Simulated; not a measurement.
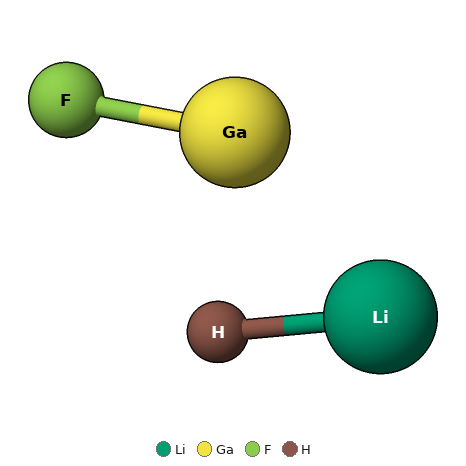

The geometry was computed by an optimisation with PBE0-D4/def2-TZVP. No frequency run is at hand to confirm it as a minimum. Properties computed with RKS PBE0-D4/def2-TZVPP.

Computed properties:

The species is FGaHLi.
- HOMO energy (Kohn–Sham orbital): −5.53 eV
- LUMO energy (Kohn–Sham orbital): −1.46 eV
- HOMO–LUMO gap: 4.08 eV

Run time: the PBE0-D4/def2-TZVPP run behind this (4 atoms in its input) took 1.2 s of wall time on 2 threads of Intel Xeon Platinum 8259CL. The host was shared, and the program was a development build.
